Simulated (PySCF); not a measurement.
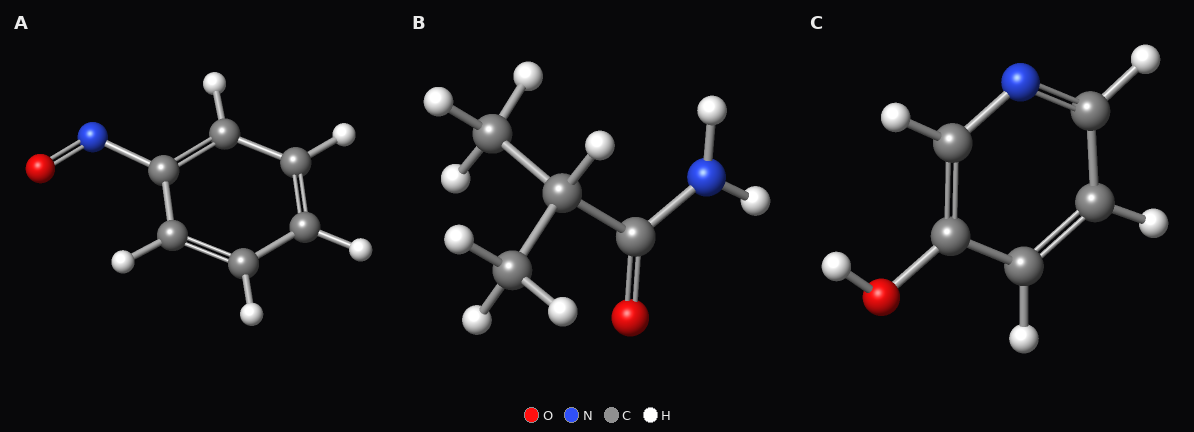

Simulated data, not a measurement (program: PySCF).

```xyz
12
charge 0, multiplicity 1
O     2.2517    0.7009   -0.0637
C     0.9847    0.2516   -0.0051
C    -0.0478    1.0723   -0.4643
C    -1.3503    0.5938   -0.3955
C    -1.5801   -0.6806    0.1264
N    -0.5980   -1.4639    0.5620
C     0.6466   -1.0117    0.4982
H     2.8451    0.0289    0.2905
H     0.1893    2.0610   -0.8629
H    -2.1851    1.2060   -0.7441
H    -2.5975   -1.0806    0.1930
H     1.4414   -1.6777    0.8655
```

### Which picture belongs to the input above?

C. The file holds C5H5NO, `Oc1cccnc1`.

Timing: 3 timed runs behind this (inputs of 12 to 15 atoms) took 22 to 56 s of wall time each, on one thread of Intel Xeon at 2.3 GHz (where recorded). Some hosts were shared with other jobs.
